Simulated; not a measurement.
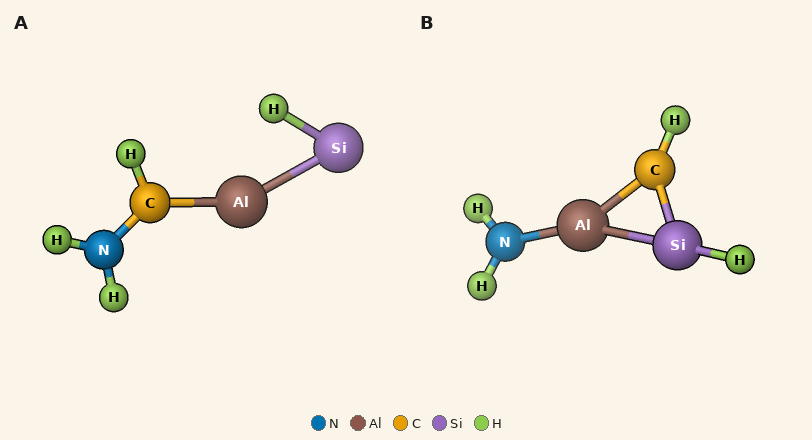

2 stationary structures of one formula. Geometries: PBE0-D4/def2-TZVP. Electronic energies: PBE0-D4/def2-TZVPP, without zero-point energy. No frequency run is at hand to confirm each as a minimum. Each is one conformer, not always the lowest.

Which is lowest in energy, and by how much?

Answer. B is lowest (Cs); A lies 51.5 kcal/mol above it.

Give E(B) − E(A) in kcal/mol at these levels too: PBE-D4/def2-TZVPP; r2SCAN-D4/def2-TZVPP; RHF-CCSD(T) (frozen core)/def2-TZVPP; PBE0-D4/def2-TZVPP; B3LYP-D4/def2-TZVPP; PBE0-D4/def2-TZVP; ωB97M-V/def2-TZVPP.

```json
{"level": "PBE-D4/def2-TZVPP", "E(B) − E(A) (kcal/mol)": "−42.2"}
{"level": "r2SCAN-D4/def2-TZVPP", "E(B) − E(A) (kcal/mol)": "−50.6"}
{"level": "RHF-CCSD(T) (frozen core)/def2-TZVPP", "E(B) − E(A) (kcal/mol)": "−53.7"}
{"level": "PBE0-D4/def2-TZVPP", "E(B) − E(A) (kcal/mol)": "−51.5"}
{"level": "B3LYP-D4/def2-TZVPP", "E(B) − E(A) (kcal/mol)": "−50.1"}
{"level": "PBE0-D4/def2-TZVP", "E(B) − E(A) (kcal/mol)": "−51.4"}
{"level": "ωB97M-V/def2-TZVPP", "E(B) − E(A) (kcal/mol)": "−62.3"}
```

Time and hardware: 14 timed runs behind this (inputs of 8 atoms) took 2.3 to 93 s of wall time each (median 8.3 s), on 2 threads of Arm Neoverse V2. The hosts were shared with other jobs. The program was a development build.
